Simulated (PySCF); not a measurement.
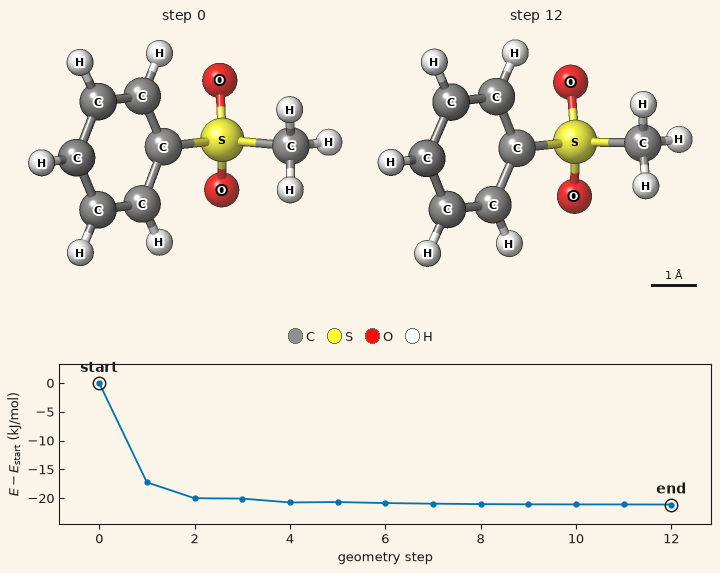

First and last geometry of a relaxation of C$_{7}$H$_{8}$O$_{2}$S, with the history of the run. Style: ball-and-stick. Shown at a tilt.

The start comes from GFN2-xTB. Its atoms were then displaced at random by about 0.01 Å.

The calculation used PySCF 2.14.0, density-fitted response routines, PBE0-D3(BJ)/def2-SVP geometry optimisation, gas phase. 

**What do the curves and the structures tell?**

It converged. Over 12 geometry steps the energy falls by 21.1 kJ/mol. The atom that moves furthest after the best rigid fit is an O atom (0.18 Å). Largest moves by element: O 0.18 Å, H 0.15 Å, C 0.07 Å, S 0.05 Å. Among the contacts that change: C–H 1.065 → 1.099 Å, C–S 1.814 → 1.785 Å, O–S 1.434 → 1.461 Å, C–C 1.370 → 1.393 Å. Among the angles between lasting bonds that change: S–C–H 109.9° → 104.9°, H–C–H 108.1° → 111.8°, O–S–O 118.0° → 121.4°.

Time and hardware: the PBE0-D3(BJ)/def2-SVP geometry optimisation behind this (18 atoms in its input) needed 3.4 min of wall time on one thread of Intel Xeon Platinum 8488C, with a peak memory of 0.88 GiB. The host was shared with other jobs, which can slow a run.
